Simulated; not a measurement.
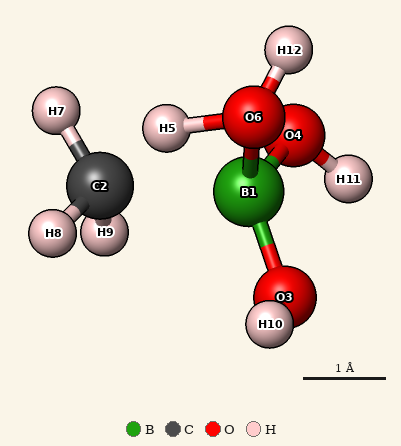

**Figure 1.** The structure as given in the input (ball-and-stick view, seen at a tilt; atoms are numbered from 1 in the order of the input). Bond lengths as drawn: B–O 1.39 to 1.60 Å, C–H 1.09 to 1.10 Å and H–O 0.96 to 1.20 Å.

## Two runs on CH7BO3

System: CH7BO3.
Method of the first run: RKS wB97M-V/def2-TZVPP.

The geometry comes from this level: PBE0-D4/def2-TZVP. Text and figures count atoms from 1; the logs count them from 0 in places.

Input file, the first run:
```yaml
crystal:
  periodic: [false, false, false]
  atoms:
    - {symbol: B, position_ang: [-0.437208, 0.036318, -0.325399]}
    - {symbol: C, position_ang: [0.772606, -0.464665, 0.954383]}
    - {symbol: O, position_ang: [-0.725227, -1.012116, -1.192922]}
    - {symbol: O, position_ang: [-1.518924, 0.653963, 0.306531]}
    - {symbol: H, position_ang: [0.895772, 0.600942, 0.034870]}
    - {symbol: O, position_ang: [0.519248, 1.141081, -0.971640]}
    - {symbol: H, position_ang: [1.067154, 0.194387, 1.778332]}
    - {symbol: H, position_ang: [1.630614, -1.060037, 0.633914]}
    - {symbol: H, position_ang: [0.033436, -1.147082, 1.373524]}
    - {symbol: H, position_ang: [-0.009490, -1.221599, -1.793085]}
    - {symbol: H, position_ang: [-2.345305, 0.279268, -0.003900]}
    - {symbol: H, position_ang: [0.117324, 1.999741, -0.794609]}
basis:
  gaussian: {orbitals: def2-TZVPP}
hamiltonian: {xc: {name: wB97M-V}}
```

Launched with:
```bash
dft run in.yaml --threads 8 --pin off --events-out ev --progress --plain --max-ram 19148MiB
```

Hardware: 8 threads of Arm Neoverse V2, 23 GiB of memory available, shared host.

Output (the first run):
```
Functional definition: wB97M-V
  parameter omega = 0.3/bohr
  parameter cx = 0.15
  parameter cx01 = 1.007
  parameter cx10 = 0.259
  parameter css00 = 0.443
  parameter css04 = -1.437
  parameter css10 = -4.535
  parameter css20 = -3.390
  parameter css43 = 4.278
  parameter cos00 = 1.000
  parameter cos10 = 1.358
  parameter cos20 = 2.924
  parameter cos21 = -8.812
  parameter cos60 = -1.390
  parameter cos61 = 9.142
  parameter b = 6.0
  parameter c = 0.01
  gx(w, u) = 1 - cx + cx01*u + cx10*w
  gss(w, u) = css00 + css04*u^4 + css10*w + css20*w^2 + css43*w^4*u^3
  gos(w, u) = cos00 + cos10*w + (cos20 + cos21*u)*w^2 + (cos60 + cos61*u)*w^6
  exchange = spin_sum(e_x_unif_sr(omega)*gx(b97_w, b97_u_x)) + cx*exact_x_sr(omega) + exact_x_lr(omega)
  correlation = spin_sum(e_c_pw_mod_same_spin*gss(b97_w, b97_u_same))
      + integral(e_c_pw_mod_opposite_spin*gos(b97_w_opposite, b97_u_opposite)) + vv10(b, c)
1215 factors; their error is unknown
313 factors; integrals over basis functions are off by at most 8.3e-6 eV
mean field evaluation 1: about -7961.6391 eV, gradient 7.4e1 eV
mean field evaluation 2: about -7963.1471 eV, gradient 7.2e1 eV
mean field evaluation 4: about -7970.8631 eV, gradient 2.1e0 eV
mean field evaluation 8: about -7970.8807 eV, gradient 1.9e-1 eV
mean field evaluation 16: about -7970.8791 eV, gradient 2.4e-4 eV
mean field -7970.87906730 eV, -292.9244028672 hartree, gradient 2.2e-5 eV, S^2 0.000000; 0 other end points of the search recorded, 0 dependent functions left out
reference -7970.87911638 eV, -292.9244046709 hartree; 21, 21 occupied and 232, 232 virtual orbitals, 1215 factors
Total energy: -7970.87911638 eV, -292.9244046709 hartree
```

For the second run the input was changed thus:
```diff
-    - {symbol: B, position_ang: [-0.437208, 0.036318, -0.325399]}
-    - {symbol: C, position_ang: [0.772606, -0.464665, 0.954383]}
-    - {symbol: O, position_ang: [-0.725227, -1.012116, -1.192922]}
-    - {symbol: O, position_ang: [-1.518924, 0.653963, 0.306531]}
-    - {symbol: H, position_ang: [0.895772, 0.600942, 0.034870]}
-    - {symbol: O, position_ang: [0.519248, 1.141081, -0.971640]}
-    - {symbol: H, position_ang: [1.067154, 0.194387, 1.778332]}
-    - {symbol: H, position_ang: [1.630614, -1.060037, 0.633914]}
-    - {symbol: H, position_ang: [0.033436, -1.147082, 1.373524]}
-    - {symbol: H, position_ang: [-0.009490, -1.221599, -1.793085]}
-    - {symbol: H, position_ang: [-2.345305, 0.279268, -0.003900]}
-    - {symbol: H, position_ang: [0.117324, 1.999741, -0.794609]}
+    - {symbol: B, position_ang: [-0.955454, 0.455410, -0.971971]}
+    - {symbol: C, position_ang: [1.338157, -0.637802, 1.361324]}
+    - {symbol: O, position_ang: [-1.091564, -0.821481, -1.438340]}
+    - {symbol: O, position_ang: [-1.763455, 0.905140, 0.033615]}
+    - {symbol: H, position_ang: [1.851942, -0.079243, 0.579060]}
+    - {symbol: O, position_ang: [-0.014518, 1.284067, -1.514593]}
+    - {symbol: H, position_ang: [0.609719, 0.010043, 1.848913]}
+    - {symbol: H, position_ang: [2.063071, -0.989652, 2.095075]}
+    - {symbol: H, position_ang: [0.823811, -1.490363, 0.918197]}
+    - {symbol: H, position_ang: [-0.467940, -1.018701, -2.140422]}
+    - {symbol: H, position_ang: [-2.379019, 0.232140, 0.331715]}
+    - {symbol: H, position_ang: [-0.014748, 2.150644, -1.102574]}
```

How does the second run compare with the first run?

With the same method and basis, the second run lies 67.3 kcal/mol lower.

Output (the second run):
```
Functional definition: wB97M-V
  parameter omega = 0.3/bohr
  parameter cx = 0.15
  parameter cx01 = 1.007
  parameter cx10 = 0.259
  parameter css00 = 0.443
  parameter css04 = -1.437
  parameter css10 = -4.535
  parameter css20 = -3.390
  parameter css43 = 4.278
  parameter cos00 = 1.000
  parameter cos10 = 1.358
  parameter cos20 = 2.924
  parameter cos21 = -8.812
  parameter cos60 = -1.390
  parameter cos61 = 9.142
  parameter b = 6.0
  parameter c = 0.01
  gx(w, u) = 1 - cx + cx01*u + cx10*w
  gss(w, u) = css00 + css04*u^4 + css10*w + css20*w^2 + css43*w^4*u^3
  gos(w, u) = cos00 + cos10*w + (cos20 + cos21*u)*w^2 + (cos60 + cos61*u)*w^6
  exchange = spin_sum(e_x_unif_sr(omega)*gx(b97_w, b97_u_x)) + cx*exact_x_sr(omega) + exact_x_lr(omega)
  correlation = spin_sum(e_c_pw_mod_same_spin*gss(b97_w, b97_u_same))
      + integral(e_c_pw_mod_opposite_spin*gos(b97_w_opposite, b97_u_opposite)) + vv10(b, c)
1215 factors; their error is unknown
313 factors; integrals over basis functions are off by at most 1.1e-5 eV
mean field evaluation 1: about -7964.0684 eV, gradient 7.6e1 eV
mean field evaluation 2: about -7965.8205 eV, gradient 7.3e1 eV
mean field evaluation 4: about -7973.7876 eV, gradient 1.8e0 eV
mean field evaluation 8: about -7973.7998 eV, gradient 4.1e-2 eV
mean field evaluation 16: about -7973.7996 eV, gradient 2.2e-5 eV
mean field -7973.79961259 eV, -293.0317309270 hartree, gradient 2.2e-5 eV, S^2 0.000000; 0 other end points of the search recorded, 0 dependent functions left out
reference -7973.79966518 eV, -293.0317328597 hartree; 21, 21 occupied and 232, 232 virtual orbitals, 1215 factors
Total energy: -7973.79966518 eV, -293.0317328597 hartree
```

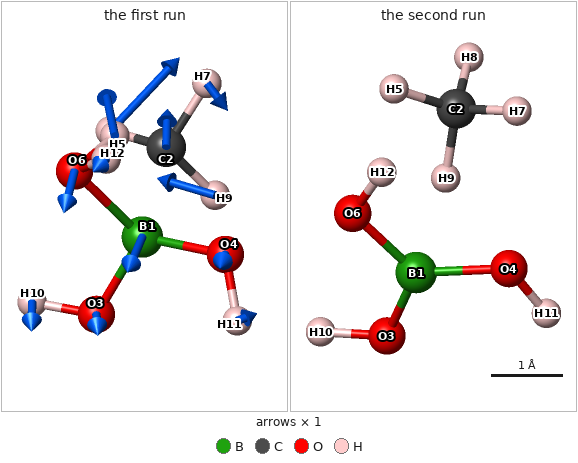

**Figure 2.** The two input geometries at one scale (ball-and-stick view, seen at an oblique angle). The blue arrows on the first give the shifts of the atoms after the best rigid fit, at true length. The atom that moves furthest after the best rigid fit is H8 (1.54 Å). By element the largest moves are H 1.54 Å, B 0.93 Å, O 0.78 Å, C 0.72 Å. Among the contacts that change: H5–O6 1.203 → 3.119 Å, C2–H5 1.413 → 1.090 Å, B1–O6 1.598 → 1.366 Å, B1–O4 1.397 → 1.366 Å.

The two runs side by side:

| quantity | the first run | the second run |
| --- | --- | --- |
| outcome | converged | converged |
| total energy (hartree) | −292.924405 | −293.031733 |
| basis functions | 253 | 253 |
| wall time (shared host) | 4 s | 3.6 s |
